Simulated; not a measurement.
# A thicker film of BeTe (110) from two thinner ones

In a field along its normal an insulating film takes a dipole p. Written as a length, p/(ε₀AE), it should grow by 1 − 1/ε for each ångström added.

Set-up. Plane waves with PAW datasets (the program's set soft_2), PBEsol; zincblende films relaxed at a bulk in-plane lattice constant near the measured one, then held in weak fields of both signs with a dipole correction (A is the cell's area, E the outer field).

```
     run  distance between the outer atoms (Å)  p/(ε₀AE) (Å)
 5 units                                 8.208         9.359
 8 units                                14.147        14.511
12 units                                22.053             ?
```

Q: Estimate the withheld value from the rows shown.

Two rows fix a line: slope = (14.511 − 9.359) / (14.147 − 8.208) = 0.8675, intercept 2.2385. That slope means ε = 1/(1 − 0.8675) = 7.55. At 22.053 it gives 0.8675 × 22.053 + 2.2385 = 21.369 Å, beyond the rows fitted. Rounding of the rows alone allows about ±0.003 Å there; two rows can't show whether the line holds.

The run itself gives 21.363 Å: a miss of −0.006 Å, or 0.0 % of the value. The length is met to within 1 %, though ε is more sensitive than the length: the two thickest films give ε = 7.50.

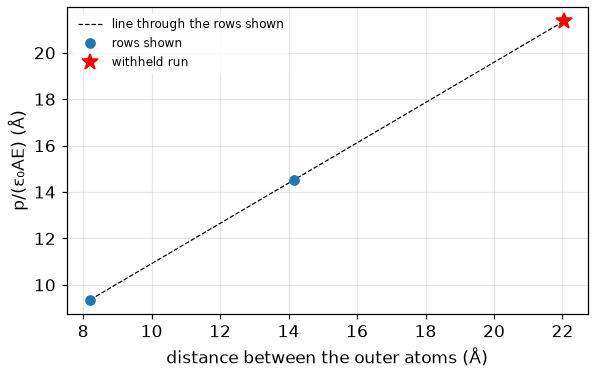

The fit and the withheld run.

Caveats: This is the electronic response alone. A unit is one step of the cut along the normal (a plane, a pair of planes or a cell), and the layers relax along it, away from their bulk spacing where the functional's lattice constant differs from the one held.

Measured cost of this study's runs, whether or not they are used above (PBEsol, BeTe, k-mesh 8×6×1, cutoff 420 eV), all on 4 threads of Intel Xeon Platinum 8259CL at 2.50GHz (Skylake/Cascade Lake), shared host:

| run | atoms | runs | wall time |
| --- | --- | --- | --- |
| relaxation of atoms | 10 | 3 | 77 s to 2.1 min each |
| SCF | 10 | 3 | 31 to 37 s each |
| relaxation of atoms | 16 | 1 | 4.1 min |
| SCF | 16 | 3 | 66 to 75 s each |
| relaxation of atoms | 24 | 3 | 4.8 to 9.1 min each |
| SCF and DOS | 24 | 1 | 2.4 min |
| SCF | 24 | 2 | 2.5 to 2.6 min each |

[Logs are printed without paths, hosts, clocks, repeated set-up lines and the standing remarks that a program may print on its own settings, such as how far it seeks lower states.]
